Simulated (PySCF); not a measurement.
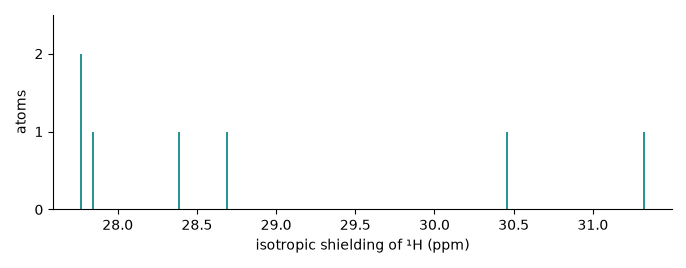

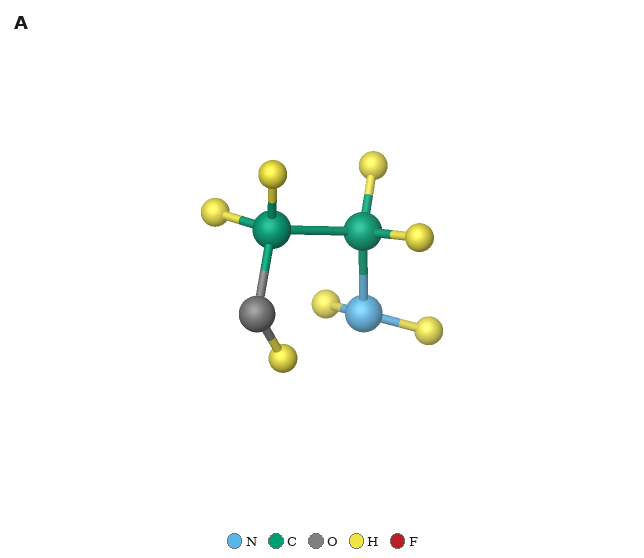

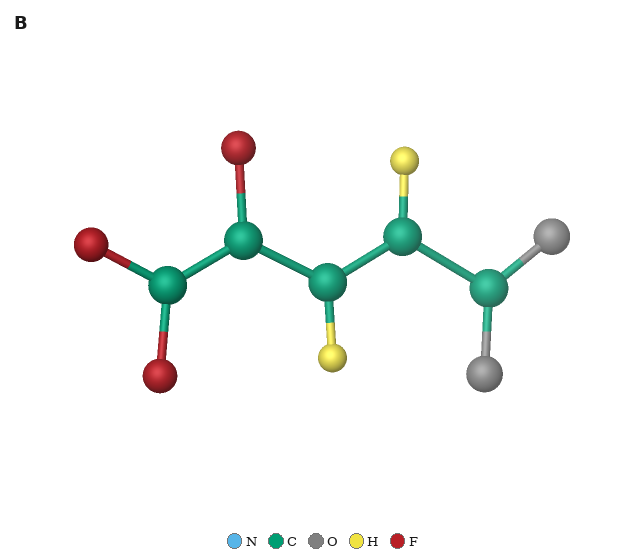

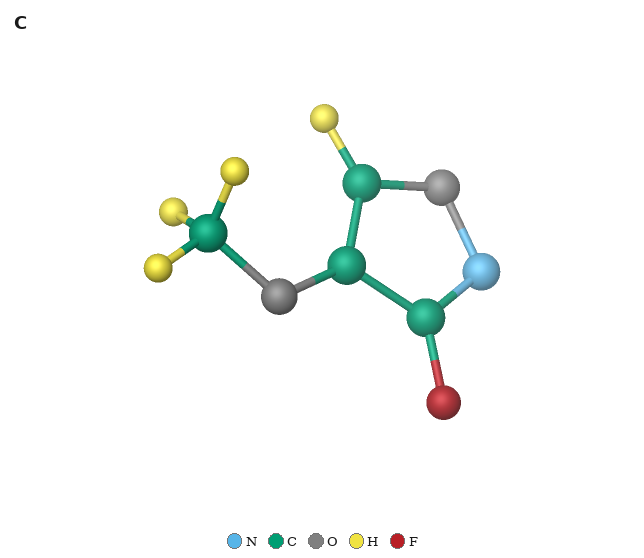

The sticks are computed shieldings of one of the molecules, for one fixed geometry (PBE0-D3(BJ)/def2-SVP) without averaging over rotations. Low shielding means a high chemical shift. Method: GIAO PBE0/pcSseg-1 NMR shielding, non-relativistic, IEF-PCM cyclohexane (PySCF 2.14.0).

Which molecule gives this pattern?

A, `NCCO`. Its 7 H atoms give lines at 27.77 (2 atoms), 27.84, 28.39, 28.69, 30.46, 31.32 ppm.

Timing: 3 timed runs behind this (PBE0/pcSseg-1 NMR shielding; inputs of 11 to 12 atoms) needed 6.3 to 28 s of wall time each, on one thread of Arm Neoverse V1 or Arm Neoverse V2. The hosts were shared, so the times are rough.
